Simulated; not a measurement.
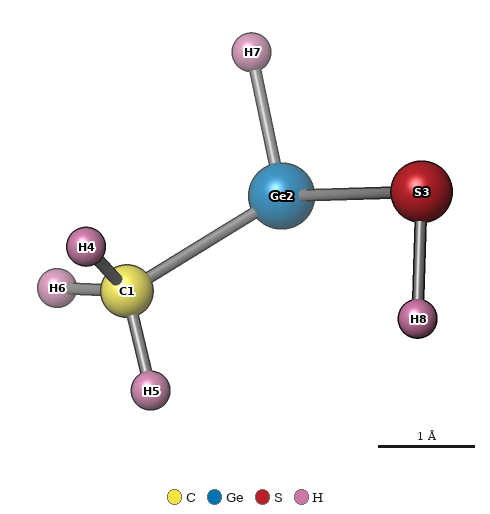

The structure as given in the input (ball-and-stick view, seen at a tilt; atoms are numbered from 1 in the order of the input). Sticks mark near contacts. Bond lengths as drawn: C–Ge 1.97 Å, C–H 1.09 Å, Ge–H 1.55 Å, Ge–S 2.23 Å and H–S 1.34 Å.

# Two runs on CH$_{5}$GeS

System: CH$_{5}$GeS, multiplicity 2.
Method of run 1: UKS wB97M-V/def2-SVP.

The geometry comes from this level: PBE0-D4/def2-TZVP. Text and figures count atoms from 1; the logs count them from 0 in places.

## Input, run 1
```yaml
crystal:
  periodic: [false, false, false]
  atoms:
    - {symbol: C, position_ang: [-0.733304, 0.635152, -0.565766]}
    - {symbol: Ge, position_ang: [0.934594, -0.393299, -0.399911]}
    - {symbol: S, position_ang: [1.033815, -1.391604, 1.591237]}
    - {symbol: H, position_ang: [-0.786310, 1.357766, 0.250973]}
    - {symbol: H, position_ang: [-1.594803, -0.030382, -0.514954]}
    - {symbol: H, position_ang: [-0.745848, 1.162722, -1.520364]}
    - {symbol: H, position_ang: [2.173112, 0.541243, -0.392227]}
    - {symbol: H, position_ang: [-0.189056, -1.938697, 1.495014]}
basis:
  gaussian: {orbitals: def2-SVP}
magnetization: {spin_polarized: true, initial_magnetization: 1}
hamiltonian: {xc: {name: wB97M-V}}
output: {orbitals: {seedname: orbitals}}
```

Hardware: 4 CPU threads, shared host.

## Output (run 1)
```
Functional definition: wB97M-V
  parameter omega = 0.3/bohr
  parameter cx = 0.15
  parameter cx01 = 1.007
  parameter cx10 = 0.259
  parameter css00 = 0.443
  parameter css04 = -1.437
  parameter css10 = -4.535
  parameter css20 = -3.390
  parameter css43 = 4.278
  parameter cos00 = 1.000
  parameter cos10 = 1.358
  parameter cos20 = 2.924
  parameter cos21 = -8.812
  parameter cos60 = -1.390
  parameter cos61 = 9.142
  parameter b = 6.0
  parameter c = 0.01
  gx(w, u) = 1 - cx + cx01*u + cx10*w
  gss(w, u) = css00 + css04*u^4 + css10*w + css20*w^2 + css43*w^4*u^3
  gos(w, u) = cos00 + cos10*w + (cos20 + cos21*u)*w^2 + (cos60 + cos61*u)*w^6
  exchange = spin_sum(e_x_unif_sr(omega)*gx(b97_w, b97_u_x)) + cx*exact_x_sr(omega) + exact_x_lr(omega)
  correlation = spin_sum(e_c_pw_mod_same_spin*gss(b97_w, b97_u_same))
      + integral(e_c_pw_mod_opposite_spin*gos(b97_w_opposite, b97_u_opposite)) + vv10(b, c)
884 factors; integrals over basis functions are off by at most 1.4e-3 eV
261 factors; integrals over basis functions are off by at most 9.1e-6 eV
mean field evaluation 1: about -68453.2576 eV, gradient 2.3e1 eV
mean field evaluation 2: about -68454.3250 eV, gradient 1.9e1 eV
mean field evaluation 4: about -68455.9014 eV, gradient 7.8e-1 eV
mean field evaluation 8: about -68455.9460 eV, gradient 1.0e-1 eV
mean field evaluation 16: about -68455.9462 eV, gradient 5.7e-4 eV
mean field -68455.94622460 eV, -2515.7096226471 hartree, gradient 6.9e-5 eV, S^2 0.752059; 0 other end points of the search recorded, 0 dependent functions left out
reference -68455.94626181 eV, -2515.7096240147 hartree; 30, 29 occupied and 59, 60 virtual orbitals, 884 factors
Total energy: -68455.94626181 eV, -2515.7096240147 hartree
```

Run 2 used a changed input.

## The two runs side by side

```csv
quantity,run 1,run 2
outcome,converged,converged
total energy (hartree),−2515.709624,−2516.216446
HOMO (eV),−7.60,−7.74
LUMO (eV),−0.73,−0.97
⟨S²⟩,0.752,0.753
basis functions,89,366
wall time (shared host),6 s,30 s
```

What was changed in the input?

The change (lines with − go, lines with + come):
```diff
-  gaussian: {orbitals: def2-SVP}
+  gaussian: {orbitals: "def2-QZVPP.json"}
```

The total energy of run 2 is 318.0 kcal/mol lower, which measures the change of settings and not a stability. The HOMO goes from −7.60 to −7.74 eV. The LUMO goes from −0.73 to −0.97 eV. The basis functions go from 89 to 366.

## Output (run 2)
```
Functional definition: wB97M-V
  parameter omega = 0.3/bohr
  parameter cx = 0.15
  parameter cx01 = 1.007
  parameter cx10 = 0.259
  parameter css00 = 0.443
  parameter css04 = -1.437
  parameter css10 = -4.535
  parameter css20 = -3.390
  parameter css43 = 4.278
  parameter cos00 = 1.000
  parameter cos10 = 1.358
  parameter cos20 = 2.924
  parameter cos21 = -8.812
  parameter cos60 = -1.390
  parameter cos61 = 9.142
  parameter b = 6.0
  parameter c = 0.01
  gx(w, u) = 1 - cx + cx01*u + cx10*w
  gss(w, u) = css00 + css04*u^4 + css10*w + css20*w^2 + css43*w^4*u^3
  gos(w, u) = cos00 + cos10*w + (cos20 + cos21*u)*w^2 + (cos60 + cos61*u)*w^6
  exchange = spin_sum(e_x_unif_sr(omega)*gx(b97_w, b97_u_x)) + cx*exact_x_sr(omega) + exact_x_lr(omega)
  correlation = spin_sum(e_c_pw_mod_same_spin*gss(b97_w, b97_u_same))
      + integral(e_c_pw_mod_opposite_spin*gos(b97_w_opposite, b97_u_opposite)) + vv10(b, c)
1377 factors; their error is unknown
302 factors; integrals over basis functions are off by at most 1.7e-5 eV
mean field evaluation 1: about -68465.6317 eV, gradient 3.0e1 eV
mean field evaluation 2: about -68466.9493 eV, gradient 2.6e1 eV
mean field evaluation 4: about -68469.6349 eV, gradient 1.4e0 eV
mean field evaluation 8: about -68469.6521 eV, gradient 7.6e-2 eV
mean field evaluation 16: about -68469.7375 eV, gradient 5.0e-4 eV
mean field -68469.73752825 eV, -2516.2164437082 hartree, gradient 5.0e-5 eV, S^2 0.752510; 0 other end points of the search recorded, 0 dependent functions left out
reference -68469.73758276 eV, -2516.2164457113 hartree; 30, 29 occupied and 336, 337 virtual orbitals, 1377 factors
Total energy: -68469.73758276 eV, -2516.2164457113 hartree
```

Hardware for the timed runs behind this: 4 threads of Arm Neoverse V1. The machines were shared, and the program was a development build.
